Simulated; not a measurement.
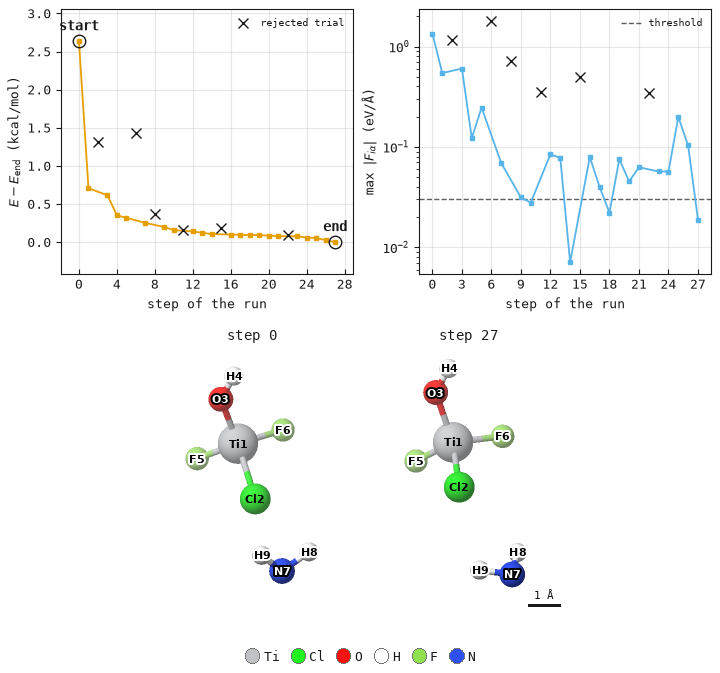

First and last geometry of a relaxation of TiNH3OClF2 (multiplicity 2), with the history of the run. The picture is a ball-and-stick view, seen from a free direction.

The run was meant to prepare an end point of a later path (reaction) calculation, from a guessed geometry; whether the relaxed structure still is that end point isn't judged here.

Theory: UKS PBE/def2-SVP. (collinear spin; force threshold 0.03 eV/Å; at most 50 steps)

Question: Did the run converge, and what did it change?

Answer: It converged. Cl2 moves most after the best rigid fit: 0.64 Å. By element the largest moves are Cl 0.64 Å, N 0.59 Å, H 0.54 Å, F 0.35 Å, O 0.31 Å, Ti 0.12 Å. Some distances before and after: Ti1–Cl2 2.329 → 2.216 Å. After 21 accepted moves (27 points after the start) the energy has fallen by 2.63 kcal/mol. The largest force component goes from 1.3 to 0.019 eV/Å. The line search rejected the trial steps at points 2, 6, 8, 11, 15, 22 of the run, counted from 0. The forces were under the threshold at step 10 (counted from 0), but the run went on from there.

```json
{"step": "0", "E − E(0), kcal/mol": "0.00", "largest force component, eV/Å": "1.3426", "note": ""}
{"step": "1", "E − E(0), kcal/mol": "-1.93", "largest force component, eV/Å": "0.5443", "note": ""}
{"step": "2", "E − E(0), kcal/mol": "-1.32", "largest force component, eV/Å": "1.1696", "note": "rejected"}
{"step": "3", "E − E(0), kcal/mol": "-2.02", "largest force component, eV/Å": "0.6036", "note": ""}
{"step": "4", "E − E(0), kcal/mol": "-2.28", "largest force component, eV/Å": "0.1227", "note": ""}
{"step": "5", "E − E(0), kcal/mol": "-2.31", "largest force component, eV/Å": "0.2463", "note": ""}
{"step": "6", "E − E(0), kcal/mol": "-1.20", "largest force component, eV/Å": "1.7845", "note": "rejected"}
{"step": "7", "E − E(0), kcal/mol": "-2.38", "largest force component, eV/Å": "0.0689", "note": ""}
{"step": "8", "E − E(0), kcal/mol": "-2.26", "largest force component, eV/Å": "0.7141", "note": "rejected"}
{"step": "9", "E − E(0), kcal/mol": "-2.44", "largest force component, eV/Å": "0.0314", "note": ""}
{"step": "10", "E − E(0), kcal/mol": "-2.48", "largest force component, eV/Å": "0.0279", "note": ""}
{"step": "11", "E − E(0), kcal/mol": "-2.47", "largest force component, eV/Å": "0.3521", "note": "rejected"}
{"step": "12", "E − E(0), kcal/mol": "-2.49", "largest force component, eV/Å": "0.0848", "note": ""}
{"step": "13", "E − E(0), kcal/mol": "-2.51", "largest force component, eV/Å": "0.0775", "note": ""}
{"step": "14", "E − E(0), kcal/mol": "-2.53", "largest force component, eV/Å": "0.0071", "note": ""}
{"step": "15", "E − E(0), kcal/mol": "-2.44", "largest force component, eV/Å": "0.4950", "note": "rejected"}
{"step": "16", "E − E(0), kcal/mol": "-2.53", "largest force component, eV/Å": "0.0794", "note": ""}
{"step": "17", "E − E(0), kcal/mol": "-2.54", "largest force component, eV/Å": "0.0398", "note": ""}
{"step": "18", "E − E(0), kcal/mol": "-2.54", "largest force component, eV/Å": "0.0222", "note": ""}
{"step": "19", "E − E(0), kcal/mol": "-2.54", "largest force component, eV/Å": "0.0755", "note": ""}
{"step": "20", "E − E(0), kcal/mol": "-2.55", "largest force component, eV/Å": "0.0453", "note": ""}
{"step": "21", "E − E(0), kcal/mol": "-2.55", "largest force component, eV/Å": "0.0628", "note": ""}
{"step": "22", "E − E(0), kcal/mol": "-2.53", "largest force component, eV/Å": "0.3474", "note": "rejected"}
{"step": "23", "E − E(0), kcal/mol": "-2.56", "largest force component, eV/Å": "0.0569", "note": ""}
{"step": "24", "E − E(0), kcal/mol": "-2.57", "largest force component, eV/Å": "0.0569", "note": ""}
{"step": "25", "E − E(0), kcal/mol": "-2.58", "largest force component, eV/Å": "0.1986", "note": ""}
{"step": "26", "E − E(0), kcal/mol": "-2.61", "largest force component, eV/Å": "0.1035", "note": ""}
{"step": "27", "E − E(0), kcal/mol": "-2.63", "largest force component, eV/Å": "0.0188", "note": ""}
```

Limits of the set-up: the start holds two separate molecules, 2.9 Å apart at their closest, whose relative position is a soft coordinate and is computed without a dispersion correction.

The PBE/def2-SVP relaxation behind this (9 atoms in its input) took 66 s of wall time on 4 threads of AMD EPYC 7R32 (Zen 2), with a peak memory of 0.26 GiB. Command: `dft run input.yaml --threads 4 --pin off --max-ram 5120MiB --backend cpu --events-out ev --progress --plain --runs-dir out`. The host was shared, so the time is rough. The program was a development build.
